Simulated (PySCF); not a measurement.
C₃H₈O₂Si

```csv
atom,x (Å),y (Å),z (Å)
C,1.1246,-0.2041,0.0658
C,0.0537,0.8173,0.5696
O,-1.0966,0.7523,-0.2506
Si,-1.7797,-0.6373,-0.5822
O,-0.7638,-1.8105,-0.0607
C,0.5342,-1.6135,0.2680
H,1.3164,0.1086,-0.9986
H,2.0023,-0.1564,0.6769
H,-0.2646,0.6113,1.5409
H,0.4818,1.8578,0.6107
H,-2.9862,-0.9198,0.2184
H,-2.0361,-0.6888,-2.0628
H,1.2096,-2.2780,-0.3250
H,0.5519,-1.7739,1.3405
```

Geometry: GFN2-xTB, MD frame at 250 fs, 300 K.

All numbers below come from PySCF 2.14.0, PBE0/pcSseg-1, SCF density, gas phase, non-relativistic.

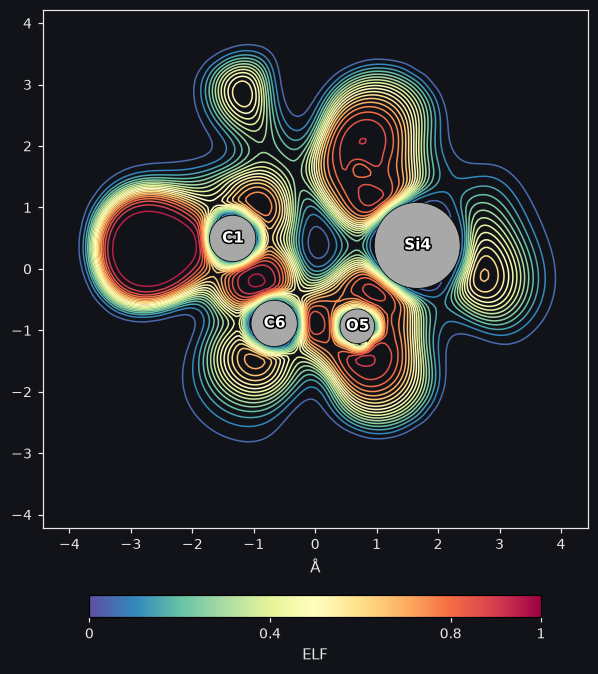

Figure 1. Electron localisation function on the plane of atoms Si4, O5 and C6. Grey discs cover the atomic cores.

Q: Describe what can be read from this map.

A:
- The section cuts through C, Si and O sites.
- C–O (1.35 Å): the ELF peaks at about 0.90 between the atoms (a polar covalent bond).
- C–C (1.54 Å): the ELF peaks at about 0.95 between the atoms, as expected for a covalent bond.
- Si–O (1.64 Å): the ELF peaks at about 0.85 between the atoms, as expected for a shared but strongly polarised pair.
- The ELF also peaks beside O5 and O3, away from the bonds: lone-pair regions.

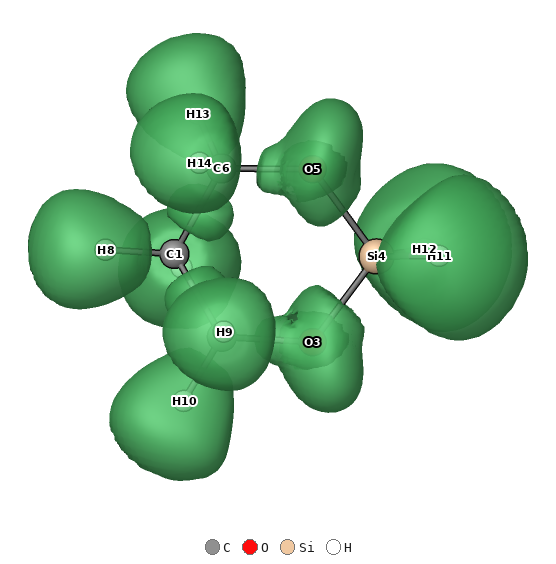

Figure 2. Isosurface of the ELF at 0.75 (green), seen across its widest extent. Core shells and regions of very low density are left out.

Q: Where are the electrons localised?

A: The surface consists of two regions between bonded C–C atoms (shared pairs), eight regions around hydrogen nuclei and two regions on O in which the atom's valence shell and bonds are merged.

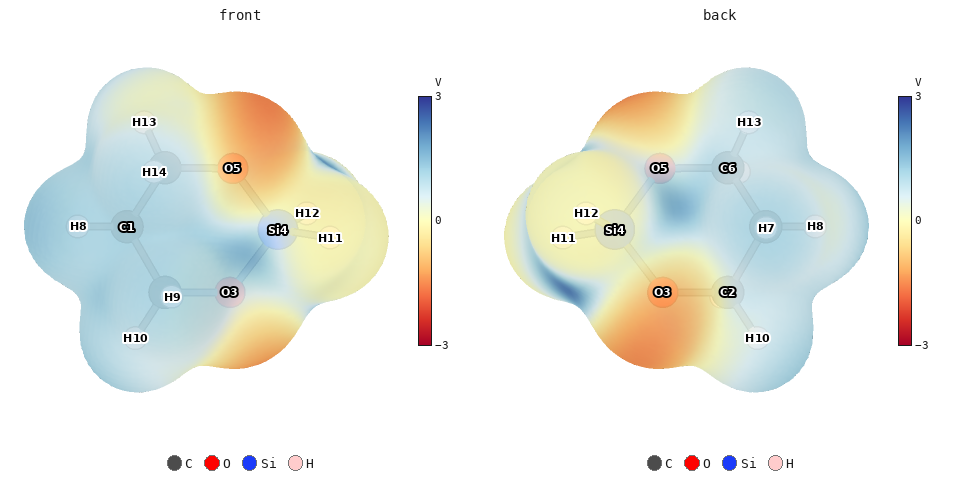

Figure 3. The electrostatic potential painted on the density surface at 0.004 e/bohr³, seen from the front and from behind; the colour scale runs from red (negative) to blue (positive).

Q: Where is the surface potential most negative and most positive?

A: The most negative region (about −1.5 V) lies over O5, the most positive (about +2.0 V) over Si4. O5 is a likely acceptor of a hydrogen bond.

Q: What dipole moment does the calculation give?

A: Its dipole moment is 2.15 D.

Time and hardware: the PBE0/pcSseg-1 NMR shielding run behind this (14 atoms in its input) took 27 s (wall time) on one thread of Intel Xeon Platinum 8259CL, with a peak memory of 0.72 GiB. The host was shared with other jobs, which can slow a run.
